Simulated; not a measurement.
# MgO: thermopower of holes and electrons

MgO, cubic, space group Fm3̄m (No. 225), a = 4.208 Å. Bands from the unnamed code (r²SCAN, 18 × 18 × 18 k-points) were interpolated to a fine mesh. The Boltzmann equation is solved for rigid bands with a constant relaxation time τ.

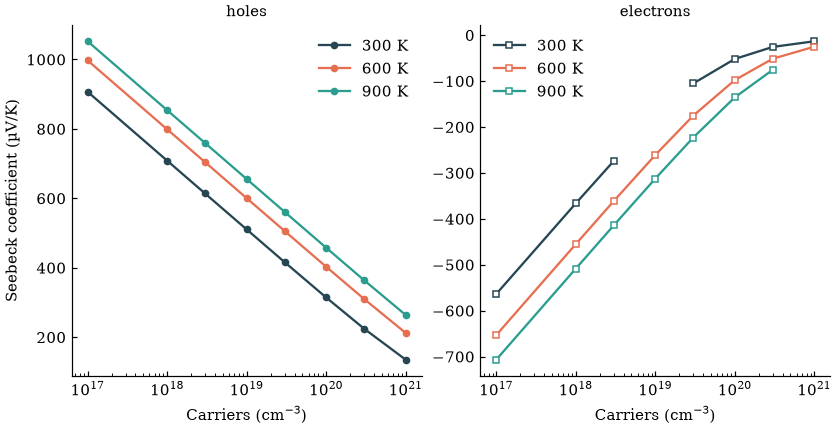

With 10²⁰ carriers per cm³ at 300 K, holes give 314 µV/K and electrons −52 µV/K. The larger value goes with the band edge that holds more states: the density-of-states masses at 300 K are 5.0 m_e for holes and 0.37 m_e for electrons, all valleys counted. At every doping shown |S| is larger at 900 K than at 300 K. A crystal with so wide a gap can hardly be doped like this; the curves show what its bands alone would give. Points that the mesh of k-points doesn't resolve are missing.

Values given without a source come from calculations.

Measured cost of this study's runs, whether or not they are used above (unnamed code, r2SCAN, MgO, 2 atoms, k-mesh 8×8×8, cutoff 600 eV), all on 4 threads of Intel Xeon at 2.50GHz (Skylake/Cascade Lake), shared host:

| run | dense mesh | runs | wall time |
| --- | --- | --- | --- |
| SCF | – | 1 | 1.7 s |
| cell relaxation | – | 2 | 3 to 5 s each |
| SCF, dense-mesh levels and bands, from a saved state | 18×18×18 | 1 | 3.8 s |
| SCF and states at listed k-points, from a saved state | – | 1 | 2.6 s |

Each time is that of one step. Some steps read the files of earlier runs, which need not all be listed here.
